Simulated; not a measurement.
**Run report: Ge, single-point calculation**

The run: single-point calculation of Ge (I4₁/amd, 6 atoms in the cell). Method and program: DFT, PBE, plane waves, PAW, no spin polarisation.

The structure was made by a generator, so it may or may not be a known phase. Figures and captions count atoms from 1; the log counts them from 0 in places.

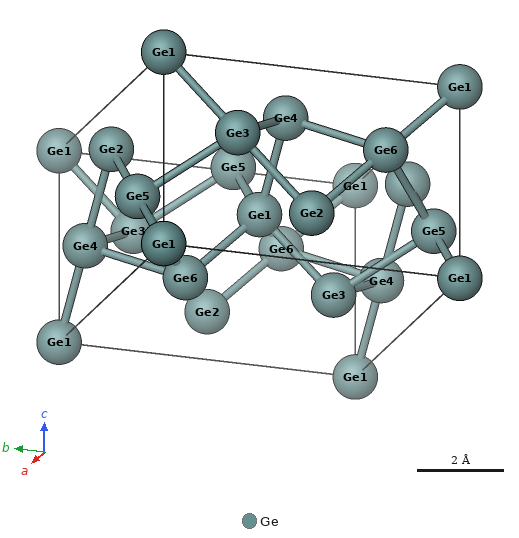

**Figure 1.** The structure (ball-and-stick view of the cell 2 times as large as that of the calculation, set on its symmetry axes, seen at an oblique angle; atoms are numbered from 1 in the order of the input). Near neighbours in the crystal (not all of them lie inside the picture): Ge has 4 Ge at 2.55 Å; Ge has 6 Ge at 2.55 to 2.85 Å.

### Input file
```yaml
crystal:
  lattice:
    - [-3.6688976793, 3.6688976793, 2.3708624174]
    - [3.6688976793, -3.6688976793, 2.3708624174]
    - [3.6688976793, 3.6688976793, -2.3708624174]
  atoms:
    - { symbol: Ge, position: [0.0, 0.0, 0.0] }
    - { symbol: Ge, position: [0.75, 0.25, 0.5] }
    - { symbol: Ge, position: [0.375, 0.625, 0.75] }
    - { symbol: Ge, position: [0.375, 0.125, 0.75] }
    - { symbol: Ge, position: [0.375, 0.625, 0.25] }
    - { symbol: Ge, position: [0.875, 0.625, 0.25] }
kpoints:
  mp_grid: { grid: [10, 10, 10] }
hamiltonian:
  xc: pbe
scf:
  occupations: { method: gaussian, width: 0.1 }
  mixing: { preconditioner: ldos }
output:
  forces: true
  eigenvalues: true
  stress: true
```

Hardware: 1 thread of Arm Neoverse V1, 24 GiB of memory available, shared host.

Launched with:
```bash
dft run input.yaml --threads 1 --pin off --max-ram 2560MiB --backend cpu --events-out ev --progress --plain --runs-dir out
```

### What the program printed
```
Engine: dft, aarch64-unknown-linux-gnu
Pseudopotentials: kind: paw
Pseudopotential: Ge, paw, valence charge 14, recommended cutoff 420 eV (normal), Ge.paw
Functional definition: PBE
  parameter kappa = 0.804
  parameter beta = 0.06672455060314922
  exchange = pbe_x(kappa = kappa, mu = beta*pi^2/3)
  correlation = pbe_c(beta = beta)
Crystal: 6 atoms, lattice volume = 127.655 Å³
Basis set: ecut = 420 eV, 2519 PW (Γ), exchange–correlation on 80×80×80 points (8 copies of the dense FFT grid, shifted against one another)
Bands: 51, of which v1, the nominal top of the filled ones, is band 42 counted from 1 (41 counted from 0)
Symmetry: 16 space group operations
Space group: I41/amd (ITA 141), of the structure as read, at distance tolerance 5.0e-5 Å
k-points: 102 of 1000
Non-local potential: Ge, projectors of the file, l = 0: 2, l = 1: 2, l = 2: 3, l = 3: 1
PAW form: soft (Blöchl's): semilocal exchange-correlation on the pseudo side does not see the compensation charge
PAW one-centre angular grid: Ge, 590 points (default); XC on 64 Gauss nodes
Initial density: superposition of atomic densities (neutral atoms: chi_scale 0, normalization atom), corrected by the library's trained network
Initial wavefunctions: pseudopotential atomic-orbital guess
Functional: x = pbe(κ = 0.804, μ = 0.2195149727645171), c = pbe(β = 0.06672455060314922)
SCF iter   1: F=—  HF=-25768.042116 eV  |F-HF|=—  |Δ(HF+E_count)|=         —  Δρ=1.38e-3  dr2=4.65e-3  ethr=1.77e-3  ⟨swp⟩=5.7  Hψ=18089  notcnv=0  defer=8
SCF iter   2: F=—  HF=-25768.039748 eV  |F-HF|=—  |Δ(HF+E_count)|=   2.37e-3  Δρ=9.35e-4  dr2=5.91e-4  ethr=5.53e-6  ⟨swp⟩=2.0  Hψ=10298  notcnv=0  defer=22
SCF iter   3: F=—  HF=-25768.039318 eV  |F-HF|=—  |Δ(HF+E_count)|=   4.29e-4  Δρ=3.61e-4  dr2=1.19e-4  ethr=7.04e-7  ⟨swp⟩=2.0  Hψ=9191  notcnv=0  defer=22
SCF iter   4: F=—  HF=-25768.039182 eV  |F-HF|=—  |Δ(HF+E_count)|=   1.36e-4  Δρ=1.81e-4  dr2=2.90e-5  ethr=1.42e-7  ⟨swp⟩=2.0  Hψ=8944  notcnv=0  defer=22
SCF iter   5: F=—  HF=-25768.039023 eV  |F-HF|=—  |Δ(HF+E_count)|=   1.58e-4  Δρ=5.09e-5  dr2=1.97e-6  ethr=3.45e-8  ⟨swp⟩=2.0  Hψ=9178  notcnv=0  defer=22
SCF iter   6: F=-25768.039021 eV  HF=-25768.039021 eV  |F-HF|=1.13e-7  |Δ(HF+E_count)|=   2.39e-6  Δρ=7.80e-6  dr2=4.68e-8  ethr=1.19e-10  ⟨swp⟩=7.1  Hψ=22933  notcnv=0
SCF 1 converged in 6 iterations: F = -25768.039021 eV  dr2 = 4.68e-8
  greatest PAW one-centre occupation: 0.998 electrons in one spin orbital (limit 2), on the Ge atom at site 1 (counted from 0), in its partial waves of l = 2
SCF converged after 6 iterations
Free energy (F): -25768.039021 eV
Harris-Foulkes:  -25768.039021 eV  (|F-HF|=1.13e-7)
Internal energy: -25768.023408 eV  (E = F + TS)
E sigma→0 (E₀):  -25768.031214 eV
Entropy (-TS):   -0.015613 eV (-2.602 meV/atom)
Fermi energy:    9.206216 eV
--- Per-component energies (eV) ---
  E_band       = -829.486703
  E_kinetic    = 661.514997
  E_local      = -13925.520979  (includes V_loc(G=0)·N_el)
  E_nonlocal   = 2498.365682
  E_hartree    = 6087.258430
  E_xc         = -451.764337
  E_vxc        = -385.027486  (∫ρ·V_xc dr)
  E_paw        = -12106.039294  (= ΣΔE_a)
  E_vpaw       = -1853.307907  (= ΣTr[D̂ρ^β])
  E_aug_tail   = 0.001679  (compensation charges beyond the density's cutoff)
  E_ewald      = -8531.839587
  E_smearing   = -0.015613  (= −TS)
  E_closure    = -0.000000  (closes the sum)
  Σ components = -25768.039021   (vs F -25768.039021, Δ=0.00e0)
--- Forces (eV/Å), atoms counted from 1 ---
  atom   1  Ge    -0.00000000     0.00000000     0.00000000
  atom   2  Ge    -0.00000000     0.00000000     0.00000000
  atom   3  Ge     0.00000000    -0.00000000    -0.00000000
  atom   4  Ge    -0.00000000    -0.00000000    -0.00000000
  atom   5  Ge    -0.00000000    -0.00000000     0.00000000
  atom   6  Ge     0.00000000    -0.00000000     0.00000000
  max |Σ_I F_I| component: 1.39e-17 eV/Å
--- Stress (GPa, compression-positive) ---
        0.004285      -0.000000      -0.000000
       -0.000000       0.004285       0.000000
        0.000000      -0.000000       0.013608
  P = ⅓ Tr σ = 0.0074 GPa (0.074 kbar)
--- Band table (eV; the first three rows and the last of 102) ---
  k-point 0: bands = ["-15.6473", "-15.6473", "-15.6040", "-15.5948", "-15.5707", "-15.5707", "-15.5607", "-15.5580", "-15.5512", "-15.5483", "-15.4311", "-15.3849", "-15.3687", "-15.3687", "-15.3604", "-15.3434", "-15.3416", "-15.3416", "-15.3155", "-15.3032", "-15.3032", "-15.2848", "-15.2848", "-15.2843", "-15.2778", "-15.2751", "-15.2491", "-15.2339", "-15.2333", "-15.2333", "-3.3927", "0.4371", "1.2987", "1.2987", "3.7808", "4.4786", "5.4499", "5.7042", "5.8522", "7.3164", "7.3164", "7.4812", "7.4812", "9.2538", "9.2538", "10.2928", "12.6489", "15.3632", "15.3632", "15.6472", "15.9513"]
  k-point 1: bands = ["-15.6460", "-15.6460", "-15.6044", "-15.5949", "-15.5724", "-15.5712", "-15.5613", "-15.5576", "-15.5521", "-15.5485", "-15.4289", "-15.3824", "-15.3697", "-15.3657", "-15.3589", "-15.3420", "-15.3411", "-15.3409", "-15.3152", "-15.3037", "-15.3031", "-15.2855", "-15.2851", "-15.2849", "-15.2784", "-15.2756", "-15.2497", "-15.2364", "-15.2361", "-15.2339", "-3.3428", "0.1120", "1.3385", "1.5425", "3.6637", "4.3668", "5.4440", "5.7768", "5.9874", "7.1934", "7.3342", "7.5057", "7.5948", "9.3604", "9.3690", "10.5998", "12.9016", "14.9802", "15.1988", "15.2062", "15.4757"]
  k-point 2: bands = ["-15.6424", "-15.6422", "-15.6058", "-15.5962", "-15.5758", "-15.5722", "-15.5631", "-15.5568", "-15.5547", "-15.5493", "-15.4227", "-15.3754", "-15.3726", "-15.3570", "-15.3548", "-15.3397", "-15.3392", "-15.3376", "-15.3142", "-15.3054", "-15.3033", "-15.2872", "-15.2867", "-15.2854", "-15.2803", "-15.2768", "-15.2532", "-15.2443", "-15.2417", "-15.2356", "-3.1938", "-0.4725", "1.4569", "1.9201", "3.3685", "4.0895", "5.4390", "5.7814", "6.5818", "6.7856", "7.0255", "7.9485", "8.0896", "9.6480", "9.6994", "11.3286", "13.5767", "13.9927", "14.1924", "14.5888", "14.7016"]
  k-point 101: bands = ["-15.6402", "-15.6402", "-15.5832", "-15.5832", "-15.5778", "-15.5778", "-15.5772", "-15.5772", "-15.5543", "-15.5543", "-15.3374", "-15.3374", "-15.3363", "-15.3363", "-15.3348", "-15.3348", "-15.3267", "-15.3267", "-15.3126", "-15.3126", "-15.3090", "-15.3090", "-15.3008", "-15.3008", "-15.2966", "-15.2966", "-15.2943", "-15.2943", "-15.2551", "-15.2551", "-1.5885", "-1.5885", "0.2481", "0.2481", "2.9152", "2.9152", "7.7884", "7.7884", "8.0076", "8.0076", "9.8686", "9.8686", "10.2173", "10.2173", "10.3116", "10.3116", "11.3881", "11.3881", "11.7954", "11.7954", "14.8827"]
```

### Key numbers

| quantity | value |
| --- | --- |
| outcome | converged |
| space group (tolerance 0.01 Å) | I4₁/amd (141) |
| electrons treated | 84 |
| free energy | −25768.0390 eV |
| Fermi energy | 9.206 eV |
| gap on the k-point mesh | none (metallic) |
| pressure | 0.01 GPa |
| largest force (length of the vector) | under 0.001 eV/Å |
| wall time | 36 s |
| peak memory | 0.66 GiB |

### Notes

Settings chosen away from the usual ones: scf.mixing.preconditioner set to ldos; basis.ecutwfc removed.
